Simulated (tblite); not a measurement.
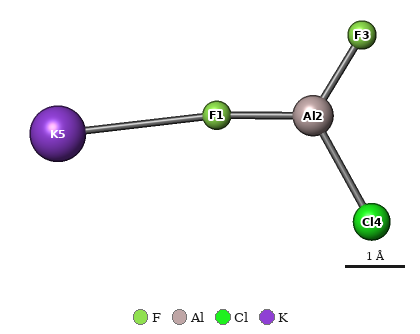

*The structure as given in the input (ball-and-stick view, seen on its broad side; atoms are numbered from 1 in the order of the input). Sticks mark near contacts.*

Bond lengths as drawn: Al–Cl 2.08 Å, Al–F 1.61 to 1.65 Å and F–K 2.74 Å.

# AlKClF$_{2}$ (charge +1): geometry relaxation (part 1 of 2)

AlKClF$_{2}$, charge +1, computed with GFN2-xTB geometry optimisation, gas phase (tblite 0.8.0).

Log:
```
step      E/eV     max force
  0    -412.17009    2.385
  1    -412.25479    0.967
  2    -412.27312    0.397
  3    -412.27743    0.358
  4    -412.32041    0.574
  5    -412.34141    0.475
  6    -412.34772    0.256
  7    -412.35139    0.256
  8    -412.35870    0.325
  9    -412.36863    0.542
 10    -412.39819    1.102
 11    -412.41123    1.381
 12    -412.43926    0.904
 13    -412.46306    0.236
 14    -412.46966    0.236
 15    -412.47081    0.178
 16    -412.47185    0.092
 17    -412.47259    0.113
 18    -412.47331    0.135
 19    -412.47417    0.110
 20    -412.47479    0.069
 21    -412.47510    0.060
 22    -412.47532    0.063
 23    -412.47561    0.070
 24    -412.47608    0.086
 25    -412.47659    0.082
 26    -412.47696    0.068
 27    -412.47723    0.065
 28    -412.47762    0.097
 29    -412.47872    0.163
 30    -412.48271    0.323
 31    -412.48997    0.713
 32    -412.50126    0.722
 33    -412.52707    0.896
 34    -412.53279    0.788
 35    -412.58835    0.429
 36    -412.62904    0.295
 37    -412.64729    0.271
 38    -412.66308    0.323
 39    -412.66072    0.618
 40    -412.67011    0.311
 41    -412.67391    0.276
 42    -412.67890    0.298
 43    -412.68148    0.184
 44    -412.68340    0.213
 45    -412.68473    0.172
 46    -412.68625    0.142
 47    -412.68722    0.053
 48    -412.68763    0.022
 49    -412.68778    0.015
 50    -412.68781    0.013
 51    -412.68781    0.006
```

Trajectory as extended XYZ (Å, eV, eV/Å), 52 frames, from step=0 to step=51:
```
5
Properties=species:S:1:pos:R:3:forces:R:3 step=0 energy=-412.17009
F    -0.8824   -1.4395   -0.1820   -0.5890  -0.7420  -0.0210
Al   -0.0982    0.0057   -0.2829    2.2270   0.5290   0.6690
F    -0.8398    1.3104   -0.8677   -0.5990   0.2800  -0.2880
Cl    1.8652    0.1447    0.3741   -1.1120  -0.2300  -0.3420
K    -1.9102   -3.9575    0.1247    0.0720   0.1620  -0.0170
5
Properties=species:S:1:pos:R:3:forces:R:3 step=1 energy=-412.25479
F    -0.8908   -1.4501   -0.1823   -0.2180  -0.1320  -0.0480
Al   -0.0664    0.0133   -0.2734    0.8690   0.3490   0.2420
F    -0.8484    1.3144   -0.8718   -0.2930  -0.2180  -0.0560
Cl    1.8493    0.1414    0.3692   -0.4300  -0.1810  -0.1140
K    -1.9091   -3.9552    0.1244    0.0720   0.1820  -0.0230
5
Properties=species:S:1:pos:R:3:forces:R:3 step=2 energy=-412.27312
F    -0.8963   -1.4537   -0.1834   -0.0020   0.1870  -0.0540
Al   -0.0446    0.0217   -0.2673   -0.0660   0.1040  -0.0260
F    -0.8556    1.3097   -0.8733   -0.1890  -0.3490   0.0140
Cl    1.8385    0.1371    0.3663    0.1860  -0.1380   0.0930
K    -1.9074   -3.9509    0.1239    0.0710   0.1960  -0.0270
5
Properties=species:S:1:pos:R:3:forces:R:3 step=3 energy=-412.27743
F    -0.8971   -1.4517   -0.1843    0.0150   0.2020  -0.0510
Al   -0.0425    0.0243   -0.2668   -0.0660   0.0160  -0.0070
F    -0.8593    1.3043   -0.8734   -0.2200  -0.2820  -0.0120
Cl    1.8397    0.1345    0.3673    0.2000  -0.1340   0.0980
K    -1.9062   -3.9476    0.1234    0.0710   0.1980  -0.0280
5
Properties=species:S:1:pos:R:3:forces:R:3 step=4 energy=-412.32041
F    -0.9061   -1.4162   -0.1979    0.1260   0.1710   0.0100
Al   -0.0148    0.0486   -0.2574    0.0030  -0.5600   0.1280
F    -0.9210    1.2308   -0.8783   -0.4160   0.2470  -0.2040
Cl    1.8636    0.0963    0.3834    0.2170  -0.0800   0.1010
K    -1.8871   -3.8956    0.1163    0.0690   0.2220  -0.0350
5
Properties=species:S:1:pos:R:3:forces:R:3 step=5 energy=-412.34141
F    -0.9115   -1.3850   -0.2087    0.1580   0.0090   0.0730
Al    0.0085    0.0604   -0.2477   -0.1450  -0.4520   0.0210
F    -0.9785    1.1739   -0.8856   -0.2370   0.2340  -0.1290
Cl    1.8863    0.0635    0.3983    0.1600  -0.0300   0.0770
K    -1.8702   -3.8490    0.1099    0.0650   0.2390  -0.0420
5
Properties=species:S:1:pos:R:3:forces:R:3 step=6 energy=-412.34772
F    -0.9113   -1.3716   -0.2121    0.1090  -0.1530   0.0990
Al    0.0142    0.0608   -0.2446   -0.0730  -0.2300  -0.0200
F    -1.0059    1.1505   -0.8897   -0.0740   0.1470  -0.0460
Cl    1.8993    0.0487    0.4062   -0.0240  -0.0080   0.0100
K    -1.8618   -3.8245    0.1063    0.0630   0.2440  -0.0440
5
Properties=species:S:1:pos:R:3:forces:R:3 step=7 energy=-412.35139
F    -0.9086   -1.3730   -0.2103    0.0570  -0.2250   0.0970
Al    0.0119    0.0559   -0.2451   -0.0170  -0.0620  -0.0370
F    -1.0103    1.1506   -0.8909    0.0110   0.0500   0.0070
Cl    1.9011    0.0470    0.4076   -0.1150  -0.0070  -0.0230
K    -1.8595   -3.8166    0.1050    0.0640   0.2440  -0.0440
5
Properties=species:S:1:pos:R:3:forces:R:3 step=8 energy=-412.35870
F    -0.9018   -1.3835   -0.2038   -0.0280  -0.3130   0.0810
Al    0.0064    0.0441   -0.2475    0.0000   0.2470  -0.0880
F    -1.0163    1.1547   -0.8930    0.1800  -0.1710   0.1150
Cl    1.9003    0.0447    0.4090   -0.2190  -0.0100  -0.0660
K    -1.8540   -3.7962    0.1014    0.0670   0.2470  -0.0430
5
Properties=species:S:1:pos:R:3:forces:R:3 step=9 energy=-412.36863
F    -0.8930   -1.4005   -0.1942   -0.0850  -0.3540   0.0610
Al    0.0009    0.0317   -0.2510   -0.0180   0.4820  -0.1210
F    -1.0278    1.1530   -0.8949    0.3330  -0.3740   0.2080
Cl    1.8979    0.0382    0.4113   -0.3030  -0.0090  -0.1070
K    -1.8433   -3.7584    0.0949    0.0740   0.2550  -0.0420
5
Properties=species:S:1:pos:R:3:forces:R:3 step=10 energy=-412.39819
F    -0.8656   -1.4566   -0.1632   -0.1520  -0.3190  -0.0020
Al   -0.0132   -0.0016   -0.2618   -0.0990   0.8540  -0.1370
F    -1.0733    1.1292   -0.9000    0.6670  -0.7880   0.3860
Cl    1.8889    0.0091    0.4202   -0.4970   0.0060  -0.2130
K    -1.8023   -3.6161    0.0709    0.0810   0.2480  -0.0340
5
Properties=species:S:1:pos:R:3:forces:R:3 step=11 energy=-412.41123
F    -0.8358   -1.5196   -0.1293   -0.0370   0.0790  -0.0940
Al   -0.0280   -0.0321   -0.2732   -0.1740   0.8950  -0.0640
F    -1.1226    1.0895   -0.9027    0.8460  -0.9930   0.4530
Cl    1.8741   -0.0267    0.4286   -0.6030   0.0330  -0.2920
K    -1.7532   -3.4473    0.0428   -0.0310  -0.0130  -0.0030
5
Properties=species:S:1:pos:R:3:forces:R:3 step=12 energy=-412.43926
F    -0.8479   -1.4972   -0.1427   -0.0660  -0.0390  -0.0600
Al   -0.0238   -0.0134   -0.2689   -0.0960   0.5360  -0.0090
F    -1.0912    1.1002   -0.8971    0.5320  -0.6700   0.2920
Cl    1.8709   -0.0102    0.4208   -0.4150   0.0240  -0.2040
K    -1.7734   -3.5155    0.0541    0.0450   0.1490  -0.0190
5
Properties=species:S:1:pos:R:3:forces:R:3 step=13 energy=-412.46306
F    -0.8474   -1.4961   -0.1439   -0.0040   0.0640  -0.0560
Al   -0.0224   -0.0023   -0.2664   -0.0090  -0.0360   0.1250
F    -1.0872    1.0738   -0.8911    0.1200  -0.1970   0.0480
Cl    1.8589   -0.0160    0.4165   -0.1420   0.0420  -0.0990
K    -1.7674   -3.4955    0.0510    0.0350   0.1270  -0.0180
5
Properties=species:S:1:pos:R:3:forces:R:3 step=14 energy=-412.46966
F    -0.8431   -1.4964   -0.1425    0.0270   0.1030  -0.0490
Al   -0.0193   -0.0013   -0.2627   -0.0470  -0.1910   0.1300
F    -1.1040    1.0415   -0.8900    0.0100  -0.0250  -0.0250
Cl    1.8544   -0.0304    0.4176    0.0130   0.0650  -0.0440
K    -1.7534   -3.4495    0.0437   -0.0040   0.0470  -0.0110
5
Properties=species:S:1:pos:R:3:forces:R:3 step=15 energy=-412.47081
F    -0.8414   -1.4953   -0.1425    0.0080   0.0620  -0.0410
Al   -0.0195   -0.0038   -0.2602   -0.0290  -0.1370   0.1100
F    -1.1097    1.0320   -0.8903    0.0170  -0.0140  -0.0220
Cl    1.8544   -0.0338    0.4179    0.0230   0.0710  -0.0380
K    -1.7493   -3.4351    0.0413   -0.0180   0.0170  -0.0090
5
Properties=species:S:1:pos:R:3:forces:R:3 step=16 energy=-412.47185
F    -0.8405   -1.4934   -0.1438   -0.0380  -0.0260  -0.0260
Al   -0.0210   -0.0078   -0.2563    0.0140  -0.0460   0.0790
F    -1.1098    1.0270   -0.8904    0.0130  -0.0060  -0.0170
Cl    1.8542   -0.0328    0.4164    0.0340   0.0710  -0.0270
K    -1.7483   -3.4291    0.0402   -0.0230   0.0070  -0.0080
5
Properties=species:S:1:pos:R:3:forces:R:3 step=17 energy=-412.47259
F    -0.8410   -1.4937   -0.1451   -0.0720  -0.0860  -0.0150
Al   -0.0229   -0.0120   -0.2522    0.0310   0.0280   0.0420
F    -1.1056    1.0275   -0.8903    0.0110  -0.0160  -0.0070
Cl    1.8537   -0.0280    0.4138    0.0540   0.0650  -0.0110
K    -1.7497   -3.4299    0.0400   -0.0230   0.0080  -0.0090
5
Properties=species:S:1:pos:R:3:forces:R:3 step=18 energy=-412.47331
F    -0.8431   -1.4956   -0.1468   -0.0840  -0.1060  -0.0050
Al   -0.0244   -0.0158   -0.2474    0.0290   0.0710   0.0020
F    -1.0995    1.0294   -0.8903    0.0090  -0.0310   0.0070
Cl    1.8540   -0.0209    0.4106    0.0680   0.0560   0.0060
K    -1.7524   -3.4333    0.0401   -0.0210   0.0110  -0.0100
5
Properties=species:S:1:pos:R:3:forces:R:3 step=19 energy=-412.47417
F    -0.8475   -1.4986   -0.1496   -0.0680  -0.0860   0.0070
Al   -0.0253   -0.0194   -0.2407    0.0210   0.0730  -0.0390
F    -1.0926    1.0304   -0.8904    0.0040  -0.0430   0.0230
Cl    1.8563   -0.0112    0.4069    0.0650   0.0440   0.0200
K    -1.7563   -3.4373    0.0400   -0.0210   0.0120  -0.0110
5
Properties=species:S:1:pos:R:3:forces:R:3 step=20 energy=-412.47479
F    -0.8524   -1.5010   -0.1523   -0.0280  -0.0350   0.0180
Al   -0.0247   -0.0210   -0.2354    0.0190   0.0300  -0.0590
F    -1.0893    1.0281   -0.8904   -0.0040  -0.0390   0.0300
Cl    1.8602   -0.0036    0.4047    0.0370   0.0350   0.0230
K    -1.7592   -3.4385    0.0394   -0.0240   0.0090  -0.0120
5
Properties=species:S:1:pos:R:3:forces:R:3 step=21 energy=-412.47510
F    -0.8553   -1.5017   -0.1534    0.0060   0.0070   0.0220
Al   -0.0231   -0.0209   -0.2336    0.0220  -0.0150  -0.0540
F    -1.0902    1.0242   -0.8901   -0.0080  -0.0260   0.0280
Cl    1.8635   -0.0008    0.4047    0.0080   0.0320   0.0160
K    -1.7603   -3.4368    0.0386   -0.0280   0.0030  -0.0120
5
Properties=species:S:1:pos:R:3:forces:R:3 step=22 energy=-412.47532
F    -0.8566   -1.5017   -0.1535    0.0290   0.0300   0.0220
Al   -0.0213   -0.0208   -0.2341    0.0250  -0.0420  -0.0390
F    -1.0922    1.0206   -0.8895   -0.0090  -0.0160   0.0220
Cl    1.8658    0.0004    0.4056   -0.0130   0.0300   0.0070
K    -1.7610   -3.4346    0.0377   -0.0310  -0.0020  -0.0120
5
Properties=species:S:1:pos:R:3:forces:R:3 step=23 energy=-412.47561
F    -0.8577   -1.5016   -0.1530    0.0500   0.0450   0.0190
Al   -0.0187   -0.0216   -0.2357    0.0270  -0.0610  -0.0160
F    -1.0946    1.0160   -0.8882   -0.0100  -0.0050   0.0130
Cl    1.8683    0.0030    0.4067   -0.0320   0.0280  -0.0050
K    -1.7627   -3.4319    0.0363   -0.0350  -0.0070  -0.0110
5
Properties=species:S:1:pos:R:3:forces:R:3 step=24 energy=-412.47608
F    -0.8587   -1.5020   -0.1516    0.0700   0.0470   0.0150
Al   -0.0146   -0.0246   -0.2385    0.0240  -0.0620   0.0150
F    -1.0965    1.0097   -0.8854   -0.0120   0.0060  -0.0020
Cl    1.8714    0.0096    0.4077   -0.0430   0.0210  -0.0170
K    -1.7670   -3.4288    0.0339   -0.0390  -0.0120  -0.0110
5
Properties=species:S:1:pos:R:3:forces:R:3 step=25 energy=-412.47659
F    -0.8589   -1.5032   -0.1494    0.0770   0.0260   0.0110
Al   -0.0102   -0.0301   -0.2413    0.0140  -0.0320   0.0400
F    -1.0962    1.0040   -0.8817   -0.0140   0.0080  -0.0170
Cl    1.8738    0.0202    0.4077   -0.0350   0.0110  -0.0240
K    -1.7738   -3.4270    0.0309   -0.0420  -0.0130  -0.0110
5
Properties=species:S:1:pos:R:3:forces:R:3 step=26 energy=-412.47696
F    -0.8579   -1.5051   -0.1475    0.0670  -0.0070   0.0090
Al   -0.0077   -0.0355   -0.2425   -0.0010   0.0140   0.0450
F    -1.0939    1.0013   -0.8789   -0.0150   0.0010  -0.0230
Cl    1.8745    0.0303    0.4064   -0.0090   0.0020  -0.0200
K    -1.7805   -3.4270    0.0285   -0.0420  -0.0100  -0.0110
5
Properties=species:S:1:pos:R:3:forces:R:3 step=27 energy=-412.47723
F    -0.8558   -1.5071   -0.1460    0.0530  -0.0330   0.0090
Al   -0.0068   -0.0391   -0.2420   -0.0140   0.0520   0.0360
F    -1.0915    1.0004   -0.8775   -0.0160  -0.0100  -0.0230
Cl    1.8744    0.0374    0.4048    0.0170  -0.0030  -0.0110
K    -1.7857   -3.4277    0.0269   -0.0410  -0.0060  -0.0110
5
Properties=species:S:1:pos:R:3:forces:R:3 step=28 energy=-412.47762
F    -0.8517   -1.5103   -0.1438    0.0380  -0.0590   0.0110
Al   -0.0057   -0.0427   -0.2407   -0.0280   0.0900   0.0210
F    -1.0894    0.9984   -0.8763   -0.0160  -0.0230  -0.0190
Cl    1.8747    0.0463    0.4026    0.0460  -0.0060   0.0000
K    -1.7932   -3.4279    0.0243   -0.0390  -0.0020  -0.0120
5
Properties=species:S:1:pos:R:3:forces:R:3 step=29 energy=-412.47872
F    -0.8395   -1.5188   -0.1374    0.0120  -0.1030   0.0140
Al   -0.0019   -0.0502   -0.2371   -0.0480   0.1560  -0.0060
F    -1.0876    0.9898   -0.8735   -0.0180  -0.0470  -0.0130
Cl    1.8774    0.0685    0.3976    0.0920  -0.0120   0.0180
K    -1.8138   -3.4254    0.0165   -0.0380   0.0070  -0.0140
5
Properties=species:S:1:pos:R:3:forces:R:3 step=30 energy=-412.48271
F    -0.7955   -1.5482   -0.1141   -0.0410  -0.2140   0.0250
Al    0.0140   -0.0725   -0.2258   -0.0550   0.3140  -0.0500
F    -1.0890    0.9525   -0.8643   -0.0200  -0.1090   0.0020
Cl    1.8901    0.1419    0.3829    0.1490  -0.0260   0.0420
K    -1.8850   -3.4098   -0.0125   -0.0320   0.0350  -0.0190
```

Time and hardware: the GFN2-xTB geometry optimisation behind this (5 atoms in its input) took 0.33 s of wall time on one thread of Arm Neoverse N1. The host was shared with other jobs.
